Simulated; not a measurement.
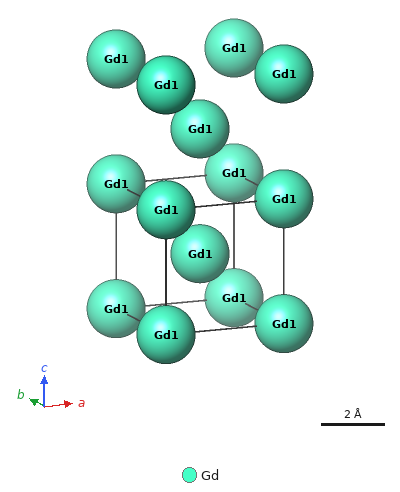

Fig. 1: The structure (spheres-only view of the cell 2 times as large as that of the calculation, set on its symmetry axes, repeated 1 × 1 × 2, seen slightly off an axis; atoms are numbered from 1 in the order of the input). An atom can appear more than once, as a periodic image.

**Single-point calculation, with input and output: Gd**

- system: Gd (Im-3m, 1 atom in the cell)
- method: DFT PBE+U, spin-orbit coupling, plane waves, PAW, Ueff = 7 eV on Gd f

The structure was built on a prototype by a generator; it need not be a known phase. It belongs to a series of runs on one base structure; here: spin-orbit coupling, moments along [1, 1, 0]. Figures and captions count atoms from 1; the log counts them from 0 in places.

Input:
```yaml
crystal:
  lattice:
    - [-2.0321984332, 2.0321984332, 2.0321984332]
    - [2.0321984332, -2.0321984332, 2.0321984332]
    - [2.0321984332, 2.0321984332, -2.0321984332]
  atoms:
    - { symbol: Gd, position: [0.0, 0.0, 0.0], spin: 8.28, spin_axis: [1.0, 1.0, 0.0] }
basis:
  ecutwfc: 420
  ecutrho_ratio: 4
kpoints:
  mp_grid: { grid: [10, 10, 10] }
hamiltonian:
  xc: pbe
  hubbard: { sites: [{ species: Gd, l: f, u_eff: 7.0 }] }
scf:
  occupations: { method: gaussian, width: 0.05 }
  lower_state_search: "off"
  convergence: { dr2_threshold: 1.0e-09 }
output:
  forces: true
  stress: true
  eigenvalues: true
  populations: true
  hubbard: { sites: [{ species: Gd, l: f }] }
magnetization:
  noncollinear: true
  spin_orbit: true
checkpoint:
  read: start.run
  write: ck
  compress: false
  write_wavefunctions: false
  write_every: 100000
```

Machine: 4 threads of Arm Neoverse V2, 112 GiB of memory available, shared host.

Run as:
```bash
dft run input.yaml --threads 4 --pin off --max-ram 9216MiB --backend cpu --events-out ev --progress --plain --runs-dir out
```

Log:
```
Warning: output.stress: scf.convergence.dr2_threshold = 1e-9 eV is looser than the 1e-10 eV advised for a printed stress (1e-10 eV for each atom of the cell: 1). What an SCF threshold leaves in a stress goes as its square root, and in the free energy as the threshold itself, and one threshold admits the most on a small cell: of the crystals measured, under no hybrid functional and no lock of the moments, on runs that ended without the residual-converged pass, on stresses that held no estimate of that error, the worst erred by over 100 MPa in a component at 1e-7 eV an atom and by under 5 at 1e-10. Set scf.convergence.dr2_threshold to 1e-10 eV or tighter. The threshold is an SCF's pass mark: one that does not reach it within its budget of iterations ends unconverged, or closes short of it on a stop that the run arms, and scf.convergence.dr2_threshold's page says what that costs each kind of run
Warning: checkpoint.read: spin treatment differs: saved collinear, current noncollinear; the saved charge density seeds this run and the saved magnetisation is carried along the axis that this deck's starting moments share; the saved density holds an absolute magnetisation of 7.9e0 μB; saved orbitals are not carried; the saved PAW projector densities are carried along that axis; the saved DFT+U occupations are carried along that axis
checkpoint.read: the saved state was converged on other pseudopotentials: Gd (saved Gd.paw, this run Gd.paw#standard-fr). This run starts from its density and magnetisation, put in terms of the run's own files where they differ, and converges on those files alone; saved orbitals are not used
Gd: projections on atomic orbitals take those of the free atom [Kr 4d10] 4f7 5s2 5p6 5d1 6s2, of charge +0.00 (hamiltonian.pseudopotentials.projection_atoms); the dataset's partial waves leave at most 3.2e-4 of an orbital's norm unspanned inside its sphere
band count auto-derived: 32, from the close of a first SCF at 26 (N_el = 18.0; filled up to band 18; 26 by the electrons, moments and atoms)
Engine: dft, aarch64-unknown-linux-gnu
Pseudopotentials: kind: paw_fr
Pseudopotential: Gd, paw_fr, valence charge 18, recommended cutoff 420 eV (normal), Gd.paw#standard-fr
Functional definition: PBE
  parameter kappa = 0.804
  parameter beta = 0.06672455060314922
  exchange = pbe_x(kappa = kappa, mu = beta*pi^2/3)
  correlation = pbe_c(beta = beta)
Crystal: 1 atoms, lattice volume = 33.571 Å³
Basis set: ecut = 420 eV, 675 PW (Γ), exchange–correlation on 48×48×48 points (8 copies of the dense FFT grid, shifted against one another)
Bands: 26, of which v1, the nominal top of the filled ones, is band 18 counted from 1 (17 counted from 0)
Symmetry: 4 space group operations + 4 with time reversal
Magnetic group: BNS 69.524 (UNI 622), of the structure as read, at distance tolerance 3.2e-5 Å
k-points: 171 of 1000 (time reversal used)
Projection manifold: j_resolved (fully-relativistic pseudo-atomic orbitals)
Non-local potential: Gd, projectors of the file, l = 0: 3, l = 1: 4, l = 2: 4, l = 3: 6
PAW form: soft (Blöchl's): semilocal exchange-correlation on the pseudo side does not see the compensation charge
PAW one-centre angular grid: Gd, 590 points (default); XC on 64 Gauss nodes
Initial density: read from a saved state, or passed on in memory by an earlier SCF of this step, an earlier step, the calling program or the single point that the run made first
Starting moments: Σ|m| = 8.28 μB on 1 of 1 site; this step starts from the density that it was given
Initial wavefunctions: pseudopotential atomic-orbital guess
Functional: x = pbe(κ = 0.804, μ = 0.2195149727645171), c = pbe(β = 0.06672455060314922)
iter 1 solved again at ethr=7.50e-6 eV; its pass at ethr=3.10e-3 eV (dr2=1.35e-3 eV) is discarded
SCF iter   1: F=—  HF=-9342.116456 eV  |F-HF|=—  |Δ(HF+E_count)|=         —  Δρ=5.43e-3  dr2=1.35e-3  dr2_m=4.86e-4  ethr=7.50e-6  |M|=7.87e0 ∫|m|=7.87e0 μB  |m|>n=0.0e0 m-floor=0.0e0 τ_xc=1.9e-14 mc-row=0.0e0  β_m=0.30  ⟨swp⟩=2.8  Hψ=33461  notcnv=0
preconditioner: auto → Kerker (q_TF=auto, 2.459 Å⁻¹)  [metal: Δε(μ)=0.020 eV  Ē_g=14.634 eV  σ=0.050 eV  W_gap=0.22  n_scr=12 (ndim 8)  ℏωp=25.6 eV  f_vac=0.000  D(μ)=0.85/eV (n_scr^D=0)]
spin=Noncollinear: Kerker preconditioning applied to the charge; magnetization (m_x, m_y, m_z) channels mix plain (no charge-response kernel on spin).
SCF iter   2: F=—  HF=-9342.131631 eV  |F-HF|=—  |Δ(HF+E_count)|=   1.52e-2  Δρ=3.97e-3  dr2=7.70e-4  dr2_m=4.88e-4  ethr=7.49e-6  |M|=7.86e0 ∫|m|=7.86e0 μB  |m|>n=0.0e0 m-floor=0.0e0 τ_xc=1.7e-4 mc-row=0.0e0  β_m=0.45  ⟨swp⟩=3.6  Hψ=10650  notcnv=0  defer=8
SCF iter   3: F=—  HF=-9342.169723 eV  |F-HF|=—  |Δ(HF+E_count)|=   3.81e-2  Δρ=8.66e-4  dr2=1.04e-4  dr2_m=1.20e-4  ethr=4.28e-6  |M|=7.85e0 ∫|m|=7.85e0 μB  |m|>n=0.0e0 m-floor=0.0e0 τ_xc=6.1e-4 mc-row=0.0e0  β_m=0.58  ⟨swp⟩=3.9  Hψ=11359  notcnv=0  defer=11
SCF iter   4: F=—  HF=-9342.181826 eV  |F-HF|=—  |Δ(HF+E_count)|=   1.21e-2  Δρ=1.42e-3  dr2=1.10e-4  dr2_m=1.37e-4  ethr=5.79e-7  |M|=7.83e0 ∫|m|=7.83e0 μB  |m|>n=0.0e0 m-floor=0.0e0 τ_xc=9.0e-4 mc-row=0.0e0  β_m=0.79  ⟨swp⟩=5.0  Hψ=12503  notcnv=0  defer=36
SCF iter   5: F=—  HF=-9342.182081 eV  |F-HF|=—  |Δ(HF+E_count)|=   2.55e-4  Δρ=1.72e-4  dr2=1.24e-6  dr2_m=4.81e-6  ethr=5.79e-7  |M|=7.83e0 ∫|m|=7.83e0 μB  |m|>n=0.0e0 m-floor=0.0e0 τ_xc=8.2e-4 mc-row=0.0e0  β_m=0.80  ⟨swp⟩=3.9  Hψ=9953  notcnv=0  defer=37
SCF iter   6: F=—  HF=-9342.182097 eV  |F-HF|=—  |Δ(HF+E_count)|=   1.65e-5  Δρ=1.26e-4  dr2=4.17e-7  dr2_m=2.76e-6  ethr=6.91e-9  |M|=7.83e0 ∫|m|=7.83e0 μB  |m|>n=0.0e0 m-floor=0.0e0 τ_xc=8.1e-4 mc-row=0.0e0  β_m=0.90  ⟨swp⟩=3.9  Hψ=9453  notcnv=0  defer=38
SCF iter   7: F=—  HF=-9342.182118 eV  |F-HF|=—  |Δ(HF+E_count)|=   2.08e-5  Δρ=3.86e-5  dr2=3.31e-7  dr2_m=2.37e-7  ethr=2.32e-9  |M|=7.83e0 ∫|m|=7.83e0 μB  |m|>n=0.0e0 m-floor=0.0e0 τ_xc=8.4e-4 mc-row=0.0e0  β_m=0.95  ⟨swp⟩=4.4  Hψ=10680  notcnv=0  defer=39
SCF iter   8: F=—  HF=-9342.182120 eV  |F-HF|=—  |Δ(HF+E_count)|=   2.06e-6  Δρ=9.94e-6  dr2=2.07e-8  dr2_m=2.87e-9  ethr=1.84e-9  |M|=7.83e0 ∫|m|=7.83e0 μB  |m|>n=0.0e0 m-floor=0.0e0 τ_xc=8.6e-4 mc-row=0.0e0  β_m=0.98  ⟨swp⟩=3.3  Hψ=8554  notcnv=0  defer=39
SCF iter   9: F=—  HF=-9342.182120 eV  |F-HF|=—  |Δ(HF+E_count)|=   6.54e-8  Δρ=2.66e-6  dr2=3.93e-9  dr2_m=3.82e-10  ethr=1.15e-10  |M|=7.83e0 ∫|m|=7.83e0 μB  |m|>n=0.0e0 m-floor=0.0e0 τ_xc=8.6e-4 mc-row=0.0e0  β_m=0.99  ⟨swp⟩=3.1  Hψ=8622  notcnv=0  defer=39
SCF iter  10: F=-9342.182120 eV  HF=-9342.182120 eV  |F-HF|=1.26e-10  |Δ(HF+E_count)|=   4.04e-9  Δρ=8.16e-7  dr2=5.31e-11  dr2_m=1.04e-10  ethr=5.56e-12  |M|=7.83e0 ∫|m|=7.83e0 μB  |m|>n=0.0e0 m-floor=0.0e0 τ_xc=8.7e-4 mc-row=0.0e0  ⟨swp⟩=9.3  Hψ=25497  notcnv=0
SCF 1, on 26 bands, converged in 10 iterations: F = -9342.182120 eV; the run's SCF on all bands comes behind
  greatest PAW one-centre occupation: 0.988 electrons in one spin orbital (limit 2), on the Gd atom at site 0 (counted from 0), in its partial waves of l = 0
The result of the SCF on 26 bands, without a stress, told ahead of the SCF on all bands, whose result is the run's:
SCF converged after 10 iterations
Magnetization: |M| = 7.8290 μB,  M = (+5.5360, +5.5360, -0.0000) μB
Absolute magnetization: 7.8291 μB (∫|m|, with the PAW one-centre terms)
  site 0: m = (+5.2825, +5.2825, -0.0000) μB, |m| = 7.4706 μB  (R = 1.45 Å)
Free energy (F): -9342.182120 eV
Harris-Foulkes:  -9342.182120 eV  (|F-HF|=1.26e-10)
Internal energy: -9342.181055 eV  (E = F + TS)
E sigma→0 (E₀):  -9342.181588 eV
Entropy (-TS):   -0.001065 eV (-1.065 meV/atom)
Fermi energy:    12.055510 eV
--- Per-component energies (eV) ---
  E_band       = -65.559145
  E_kinetic    = 404.611973
  E_local      = -2128.763152  (includes V_loc(G=0)·N_el)
  E_nonlocal   = 284.602696
  E_hartree    = 876.639137
  E_xc         = -233.592625
  E_vxc        = -253.413656  (∫ρ·V_xc dr)
  E_hubbard    = 0.022256  (on-site DFT+U / exact-exchange correction)
  E_vhub       = -24.455770  (the Hubbard potential's part of the band-sum identity)
  E_paw        = -6456.979432  (= ΣΔE_a)
  E_vpaw       = -101.419572  (= ΣTr[D̂ρ^β])
  E_aug_tail   = 0.000000  (compensation charges beyond the density's cutoff)
  E_ewald      = -2088.721909
  E_smearing   = -0.001065  (= −TS)
  E_closure    = 0.000000  (closes the sum)
  Σ components = -9342.182120   (vs F -9342.182120, Δ=0.00e0)
--- Hubbard shell moments (per corrected site; Tr N, ν in electrons; μ in μ_B) ---
  shell 0: Tr N=7.0001  μ_S=(+4.9135, +4.9135, +0.0000)  μ_L=(+0.0160, +0.0160, -0.0000)  μ=(+4.9295, +4.9295, -0.0000)  ν=0.2114 along (+0.707, +0.707, +0.000)
--- Forces (eV/Å), atoms counted from 1 ---
  atom   1  Gd    -0.00000000     0.00000000     0.00000000
  max |Σ_I F_I| component: 2.68e-18 eV/Å
--- Band table (eV; the first three rows and the last of 171) ---
  k-point 0: bands = ["-33.4227", "-30.2008", "-13.0720", "-12.2834", "-9.1844", "-7.9999", "-7.3141", "-6.7610", "3.1054", "3.1870", "3.3568", "3.3625", "3.5888", "3.6439", "3.7858", "6.9645", "7.9641", "13.1650", "13.2246", "13.2876", "14.4704", "14.5389", "14.6070", "15.3959", "15.4449", "15.4495"]
  k-point 1: bands = ["-33.4167", "-30.1933", "-13.0854", "-12.3201", "-9.1967", "-8.0423", "-7.3925", "-6.7756", "3.1060", "3.1910", "3.3585", "3.3636", "3.5822", "3.6434", "3.7850", "7.2423", "8.2535", "13.0182", "13.1626", "13.5068", "14.2767", "14.3931", "14.7637", "15.1820", "15.3746", "15.4369"]
  k-point 2: bands = ["-33.4012", "-30.1737", "-13.1208", "-12.4160", "-9.2287", "-8.1491", "-7.5899", "-6.8125", "3.1071", "3.2003", "3.3468", "3.3820", "3.5675", "3.6442", "3.7831", "7.9911", "9.0267", "12.5917", "12.7708", "13.7832", "13.8006", "14.3856", "14.9532", "15.3090", "15.3436", "15.4640"]
  k-point 170: bands = ["-33.3134", "-30.0641", "-13.4164", "-12.6497", "-9.7181", "-8.5677", "-7.9118", "-7.3848", "3.1051", "3.2304", "3.2786", "3.4749", "3.5055", "3.6778", "3.7795", "10.0996", "10.0998", "11.0114", "11.0118", "15.4155", "15.5224", "15.5565", "15.7151", "15.8767", "16.0065", "16.0644"]
Bands: 32, of which v1, the nominal top of the filled ones, is band 18 counted from 1 (17 counted from 0)
Projection manifold: j_resolved (fully-relativistic pseudo-atomic orbitals)
Initial density: handed on by an earlier stage of this run
iter 1 solved again at ethr=5.06e-8 eV; its pass at ethr=3.10e-3 eV (dr2=9.11e-6 eV) is discarded
SCF iter   1: F=—  HF=-9342.182120 eV  |F-HF|=—  |Δ(HF+E_count)|=         —  Δρ=7.98e-7  dr2=4.77e-11  dr2_m=9.97e-11  ethr=5.06e-8  |M|=7.83e0 ∫|m|=7.83e0 μB  |m|>n=0.0e0 m-floor=0.0e0 τ_xc=8.7e-4 mc-row=0.0e0  β_m=0.30  ⟨swp⟩=3.5  Hψ=43277  notcnv=0
eigensolver tolerance schedule: the retry pair's looser diagonalisation over-reported the residual by 190741.67 of it (diagonalisation noise at an unbounded share of the residual, at the tolerance the schedule requests for it); recorded, not acted on — ethr = c·dr2/N_el stays at c = 1.0e-1
preconditioner: auto → Kerker (q_TF=auto, 2.459 Å⁻¹)  [metal: Δε(μ)=0.019 eV  Ē_g=15.371 eV  σ=0.050 eV  W_gap=0.22  n_scr=12 (ndim 8)  ℏωp=25.6 eV  f_vac=0.000  D(μ)=0.85/eV (n_scr^D=0)]
spin=Noncollinear: Kerker preconditioning applied to the charge; magnetization (m_x, m_y, m_z) channels mix plain (no charge-response kernel on spin).
SCF iter   2: F=—  HF=-9342.182120 eV  |F-HF|=—  |Δ(HF+E_count)|=   2.62e-8  Δρ=6.40e-7  dr2=3.82e-11  dr2_m=6.43e-11  ethr=1.00e-12  |M|=7.83e0 ∫|m|=7.83e0 μB  |m|>n=0.0e0 m-floor=0.0e0 τ_xc=8.7e-4 mc-row=0.0e0  β_m=0.58  ⟨swp⟩=9.2  Hψ=31313  notcnv=0
SCF iter   3: F=-9342.182120 eV  HF=-9342.182120 eV  |F-HF|=4.37e-11  |Δ(HF+E_count)|=  1.67e-10  Δρ=1.80e-7  dr2=8.75e-12  dr2_m=3.73e-12  ethr=1.00e-12  |M|=7.83e0 ∫|m|=7.83e0 μB  |m|>n=0.0e0 m-floor=0.0e0 τ_xc=8.7e-4 mc-row=0.0e0  ⟨swp⟩=2.4  Hψ=14699  notcnv=0
SCF 2 converged in 3 iterations: F = -9342.182120 eV  dr2 = 8.75e-12
```

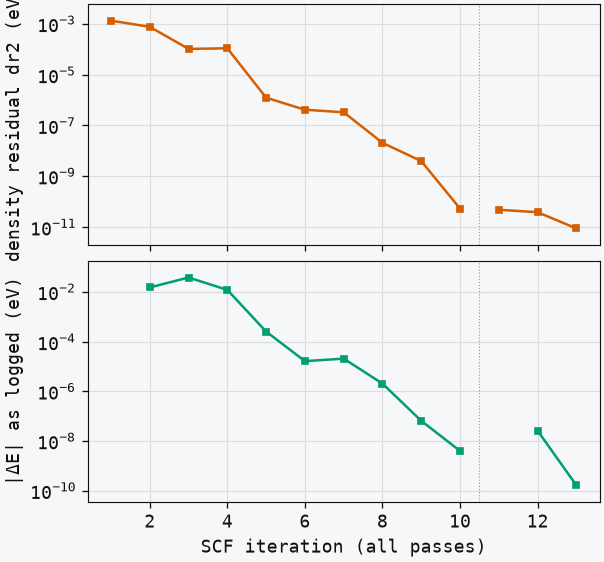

Fig. 2: Convergence of the self-consistent field: density residual dr2 and size of the energy change against the SCF iteration. The dotted line parts a first SCF on fewer bands from the closing SCF on all bands, which starts from the first one's density. The passes take 10 and 3 iterations.

```
SCF converged after 13 iterations (10 of them on 26 bands)
Magnetization: |M| = 7.8290 μB,  M = (+5.5360, +5.5360, -0.0000) μB
Absolute magnetization: 7.8291 μB (∫|m|, with the PAW one-centre terms)
  site 0: m = (+5.2825, +5.2825, -0.0000) μB, |m| = 7.4706 μB  (R = 1.45 Å)
Free energy (F): -9342.182120 eV
Harris-Foulkes:  -9342.182120 eV  (|F-HF|=4.37e-11)
Internal energy: -9342.181055 eV  (E = F + TS)
E sigma→0 (E₀):  -9342.181588 eV
Entropy (-TS):   -0.001065 eV (-1.065 meV/atom)
Fermi energy:    12.055510 eV
--- Per-component energies (eV) ---
  E_band       = -65.559062
  E_kinetic    = 404.611983
  E_local      = -2128.763077  (includes V_loc(G=0)·N_el)
  E_nonlocal   = 284.602691
  E_hartree    = 876.639075
  E_xc         = -233.592627
  E_vxc        = -253.413660  (∫ρ·V_xc dr)
  E_hubbard    = 0.022256  (on-site DFT+U / exact-exchange correction)
  E_vhub       = -24.455746  (the Hubbard potential's part of the band-sum identity)
  E_paw        = -6456.979448  (= ΣΔE_a)
  E_vpaw       = -101.419453  (= ΣTr[D̂ρ^β])
  E_aug_tail   = 0.000000  (compensation charges beyond the density's cutoff)
  E_ewald      = -2088.721909
  E_smearing   = -0.001065  (= −TS)
  E_closure    = 0.000000  (closes the sum)
  Σ components = -9342.182120   (vs F -9342.182120, Δ=0.00e0)
--- Hubbard shell moments (per corrected site; Tr N, ν in electrons; μ in μ_B) ---
  shell 0: Tr N=7.0001  μ_S=(+4.9135, +4.9135, -0.0000)  μ_L=(+0.0160, +0.0160, -0.0000)  μ=(+4.9295, +4.9295, -0.0000)  ν=0.2114 along (+0.707, +0.707, -0.000)
--- Forces (eV/Å), atoms counted from 1 ---
  atom   1  Gd    -0.00000000     0.00000000     0.00000000
  max |Σ_I F_I| component: 2.63e-18 eV/Å
--- Stress (GPa, compression-positive) ---
       -0.106648      -0.029620      -0.000000
       -0.029620      -0.106648       0.000000
       -0.000000       0.000000      -0.109827
  P = ⅓ Tr σ = -0.1077 GPa (-1.077 kbar)
--- Band table (eV; the first three rows and the last of 171) ---
  k-point 0: bands = ["-33.4227", "-30.2008", "-13.0720", "-12.2834", "-9.1844", "-7.9999", "-7.3141", "-6.7610", "3.1054", "3.1870", "3.3568", "3.3625", "3.5888", "3.6439", "3.7858", "6.9645", "7.9641", "13.1650", "13.2246", "13.2876", "14.4704", "14.5389", "14.6070", "15.3959", "15.4449", "15.4495", "15.4526", "15.5797", "15.7479", "15.9519", "15.9847", "16.0905"]
  k-point 1: bands = ["-33.4167", "-30.1933", "-13.0854", "-12.3201", "-9.1967", "-8.0423", "-7.3925", "-6.7756", "3.1060", "3.1910", "3.3585", "3.3637", "3.5822", "3.6434", "3.7850", "7.2423", "8.2535", "13.0182", "13.1626", "13.5068", "14.2767", "14.3931", "14.7637", "15.1820", "15.3746", "15.4369", "15.5229", "15.5543", "15.7641", "15.9688", "16.0129", "16.0692"]
  k-point 2: bands = ["-33.4012", "-30.1737", "-13.1208", "-12.4160", "-9.2287", "-8.1491", "-7.5899", "-6.8125", "3.1071", "3.2003", "3.3468", "3.3820", "3.5675", "3.6442", "3.7832", "7.9911", "9.0267", "12.5917", "12.7708", "13.7832", "13.8006", "14.3856", "14.9532", "15.3090", "15.3436", "15.4640", "15.5467", "15.6849", "15.8155", "15.9976", "16.0110", "16.3040"]
  k-point 170: bands = ["-33.3134", "-30.0641", "-13.4164", "-12.6497", "-9.7181", "-8.5677", "-7.9118", "-7.3848", "3.1051", "3.2304", "3.2787", "3.4749", "3.5055", "3.6778", "3.7795", "10.0996", "10.0998", "11.0114", "11.0118", "15.4155", "15.5224", "15.5565", "15.7151", "15.8767", "16.0065", "16.0644", "17.2137", "17.2851", "17.3029", "17.4014", "17.5825", "18.1290"]
Occupation matrices written to [file]
--- Löwdin populations: 1 site ---
  site symbol       q [e]
     0     Gd     17.9608
  spilling = 0.002177 (of n_electrons = 18.000000)
--- Occupation matrices: 1 shell (run DFT+U table (all-electron-ortho-atomic); ε = 4.97e-4) ---
  Gd0 f_4F: site group Oh (m-3m)
  Gd0 f_4F spinor Tr n = 7.0001  λ = 0.000 0.000 0.000 0.000 0.001 0.001 0.001 0.999 1.000 1.000 1.000 1.000 1.000 1.000  [7× x(x2-3y2) 0.14 (T2u 0.43) G3/2u(0.56) | 7× z3 0.14 (T1u 0.43) G3/2u(0.58)]
  Tr n, λ and their labels are of the run-group-symmetrised matrices; stabiliser: 8 of 96 elements of G0×{1,Θ} (closed), max defect 3.3e-15 at τ = 1.1e-4
```

Key numbers:

```json
{"quantity": "outcome", "value": "converged"}
{"quantity": "space group (tolerance 0.01 Å)", "value": "Im-3m (229)"}
{"quantity": "electrons treated", "value": "18"}
{"quantity": "free energy", "value": "−9342.1821 eV"}
{"quantity": "Fermi energy", "value": "12.056 eV"}
{"quantity": "gap on the k-point mesh", "value": "none (metallic)"}
{"quantity": "net moment of the cell", "value": "7.83 μB"}
{"quantity": "integrated absolute moment", "value": "7.83 μB"}
{"quantity": "pressure", "value": "−0.11 GPa"}
{"quantity": "largest force (length of the vector)", "value": "under 0.001 eV/Å"}
{"quantity": "wall time", "value": "30 s (CPU time 2 min)"}
{"quantity": "peak memory", "value": "0.88 GiB"}
```

Remarks:

The program warns: the SCF threshold is looser than advised for the printed stress.
